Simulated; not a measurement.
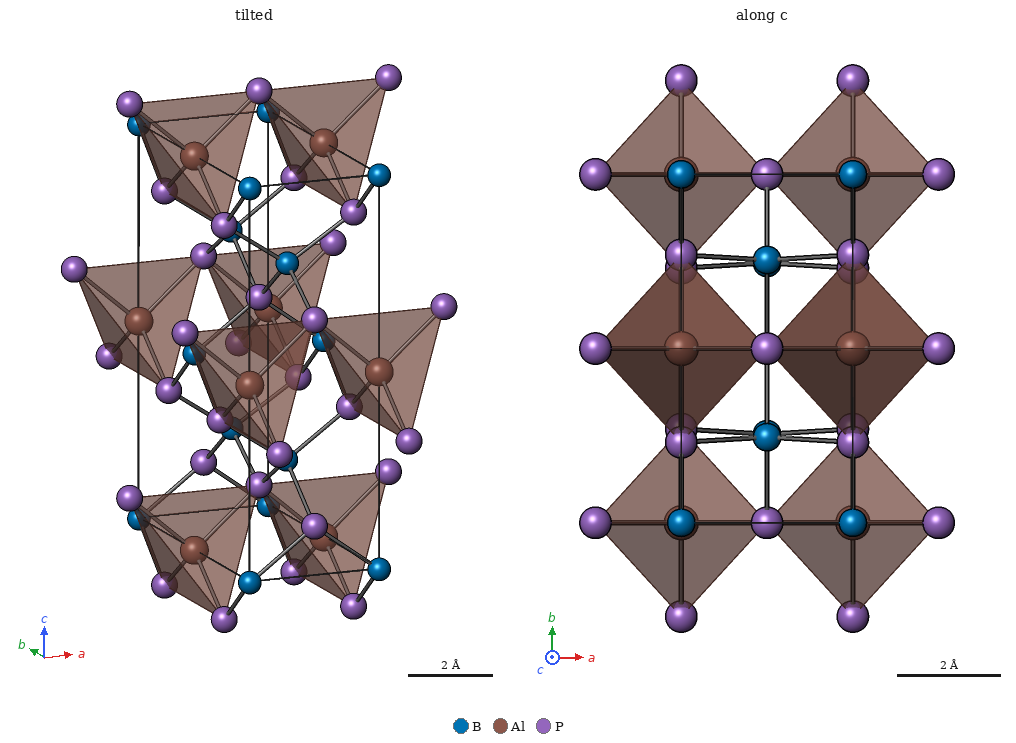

A polyhedral rendering, viewed slightly off an axis and along the c axis. Atoms at the boundary of the conventional unit cell (the box) are drawn once for each face, edge or corner they touch. Some atoms of the next cells are drawn as well.

AlB₃P₄, space group Amm2 (No. 38), a = 3.358 Å, b = 6.819 Å, c = 9.713 Å, α = 90.00°, β = 90.00°, γ = 90.00°. The initial geometry was a structure type filled with these elements by a generator (whether the compound takes this form wasn't checked). Earlier steps of the study, as a rule a relaxation of our own, may have changed the cell and positions, so they can lie some per cent off the listed ones. A calculation with the program used it as input.

This one geometry was computed with an electronic-structure code (DFT, plane waves, PAW) at four levels of theory: PBE0, r2SCAN, PBE and HSE06. It was relaxed beforehand with r2SCAN.

Q: Which level gives the highest pressure at this volume, and what does that say about its equilibrium volume?

A: Highest: PBE (1.1 GPa), which points to the largest equilibrium volume. Lowest, with the smallest volume: PBE0 (-1.0 GPa) and HSE06 (-0.9 GPa). Levels within 0.5 GPa of each other can't be told apart.

Q: How does the band gap change with the level of theory?

A: PBE: a gap of 0.48 eV, indirect; r2SCAN: a gap of 0.68 eV, indirect; HSE06: a gap of 1.18 eV, indirect; PBE0: a gap of 1.87 eV, indirect.

Q: Collect the results in a table.

A:
| level | cutoff (eV) | k-mesh of the run's cell | gap (eV) | pressure (GPa) |
| --- | --- | --- | --- | --- |
| PBE0 | 420 | 4×4×4 | 1.87 | -1.0 |
| r2SCAN | 500 | 8×6×6 | 0.68 | 0.0 |
| PBE | 420 | 8×6×6 | 0.48 | 1.1 |
| HSE06 | 420 | 4×4×4 | 1.18 | -0.9 |

Gaps are taken on the k-mesh, the band path or extra points of each run.

Wall-clock times with 8 atoms in the input: PBE band structure, 9.9 s; r2SCAN single point, 17 s; HSE06 single point, 89 s; PBE0 single point, 94 s. They ran on 4 threads of Arm Neoverse V1. Launch command: `dft run input.yaml --threads 4 --pin off --max-ram 6451MiB --backend cpu --events-out ev --progress --plain --runs-dir out`. The times give a sense of scale, and aren't a controlled comparison. The hosts were shared with other jobs. The program was a development build.
